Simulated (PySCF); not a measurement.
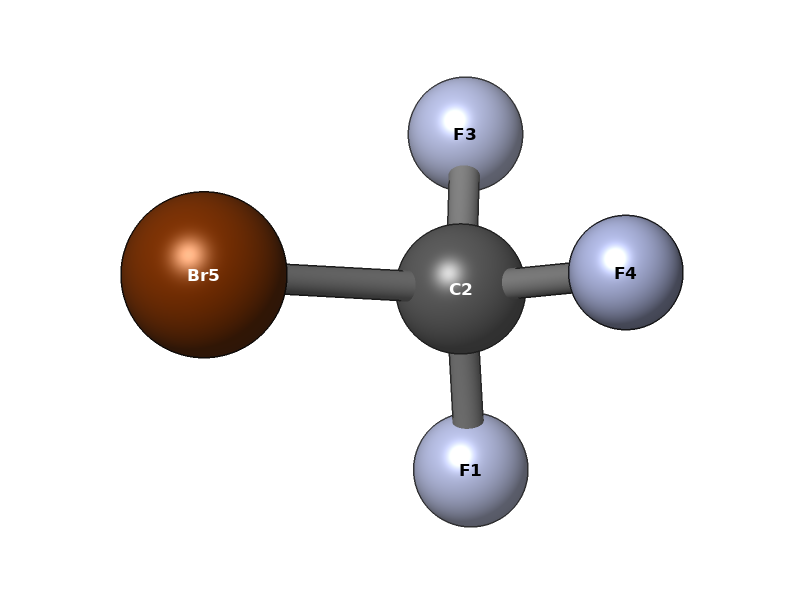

The computed structure is the end point of a GFN2-xTB optimisation. No frequency run is at hand to confirm it as a minimum. Properties computed with delta-SCF UKS SCAN, pcX-2 on the ionised atom, pcseg-1 elsewhere, spin-free X2C (PySCF 2.14.0).

Give the core-electron binding energies (to vacuum) of F1 1s, C2 1s.

```json
{"atom": "F1", "level": "1s", "binding energy (eV)": "694.9"}
{"atom": "C2", "level": "1s", "binding energy (eV)": "299.8"}
```

The geometry is semi-empirical. Around Br such bond lengths and angles can be off by a tenth of an ångström or more and by several degrees, and values that hang on the shape move with them.

Cost: the PySCF run behind this (5 atoms in its input) took 5.2 s of wall time on one thread (processor not recorded).
